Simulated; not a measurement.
# Into the barrier: Zr/GaN/Hf

The density of states of Zr/GaN/Hf, layer by layer along the current (PBE). Dotted lines bound the barrier, the dashed one is the Fermi level; the scale's end colour stands for higher values too. The parts are Zr hcp (0001), GaN wurtzite (0001) and Hf hcp (0001). Spin–orbit coupling is left out. The stack stands between vacuum, so its outermost layers are free surfaces.

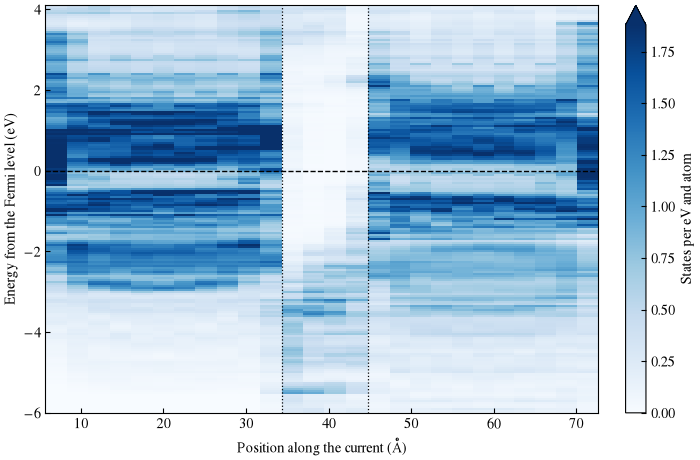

Within 0.15 eV of the Fermi level the layers inside the left electrode have 0.74 to 1.0 states per eV and atom and those inside the right one 0.59 to 0.87; the barrier's first layer has 0.089 (Ga/N), its last one 0.057 (Ga/N), and those between them about 0.017. Only some of the empty bands were computed, so the map stops below the last of them and may lack states near its top.

Measured cost: 7.8 min on 4 threads of Arm Neoverse V1, shared host (SCF, transmission and DOS, PBE, Hf11Zr11Ga4N4, 30 atoms, k-mesh 12×12×1, cutoff 420 eV).
